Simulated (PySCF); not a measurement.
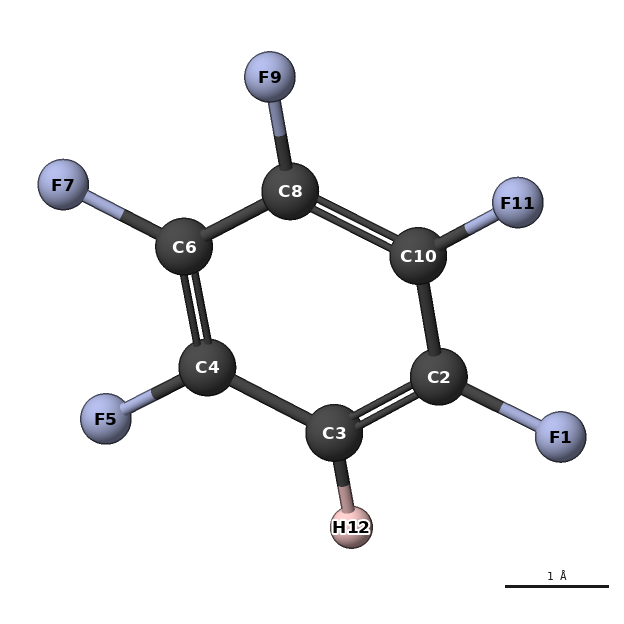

The atoms are numbered. Computed geometry: PBE0-D3(BJ)/def2-SVP optimisation. No frequency run is at hand to confirm it as a minimum.

List the bonds and their lengths.

| bond | length (Å) | order |
| --- | --- | --- |
| F1–C2 | 1.323 | single |
| C2–C3 | 1.389 | aromatic |
| C2–C10 | 1.394 | aromatic |
| C3–C4 | 1.389 | aromatic |
| C3–H12 | 1.090 | single |
| C4–F5 | 1.323 | single |
| C4–C6 | 1.394 | aromatic |
| C6–F7 | 1.321 | single |
| C6–C8 | 1.395 | aromatic |
| C8–F9 | 1.319 | single |
| C8–C10 | 1.395 | aromatic |
| C10–F11 | 1.321 | single |

Run time: the PBE0-D3(BJ)/def2-SVP geometry optimisation behind this (12 atoms in its input) took 53 s (wall time) on 2 threads of AMD EPYC 7R13, with a peak memory of 0.69 GiB. The host was shared, so the time is rough.
